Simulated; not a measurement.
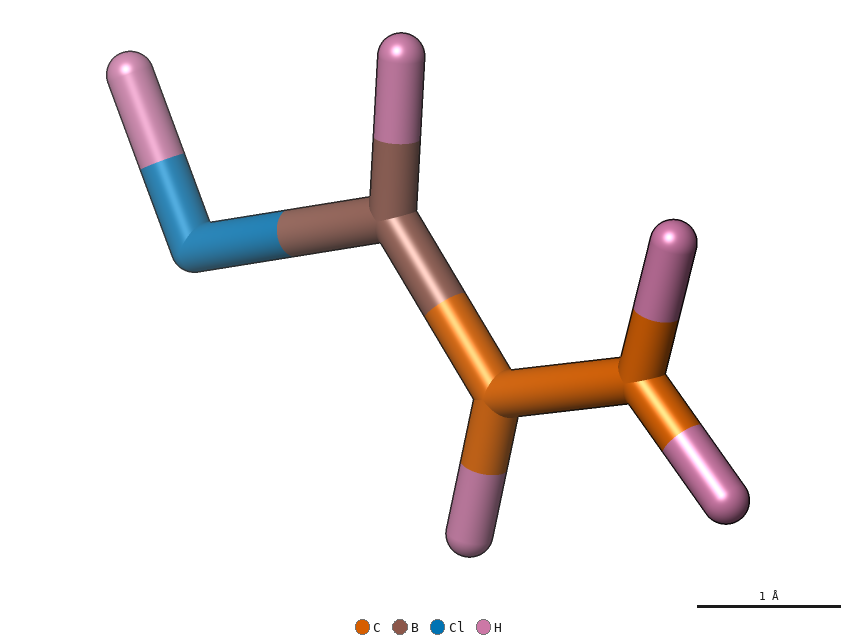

The species has charge +1 and is a spin singlet. The computed structure is the end point of a PBE0-D4/def2-TZVP optimisation. No frequency run is at hand to confirm it as a minimum.

Count the atoms of each element.

C₂H₅BCl⁺, 9 atoms: 2 carbon, 5 hydrogen, 1 boron and 1 chlorine.

How many atoms are distinct by symmetry?

9: 1 C, 1 C, 1 B, 1 Cl, 1 H, 1 H, 1 H, 1 H, 1 H.

The PBE0-D4/def2-TZVP run behind this (9 atoms in its input) took 18 s on 2 threads of AMD EPYC 7B13. The host was shared, and the program was a development build.
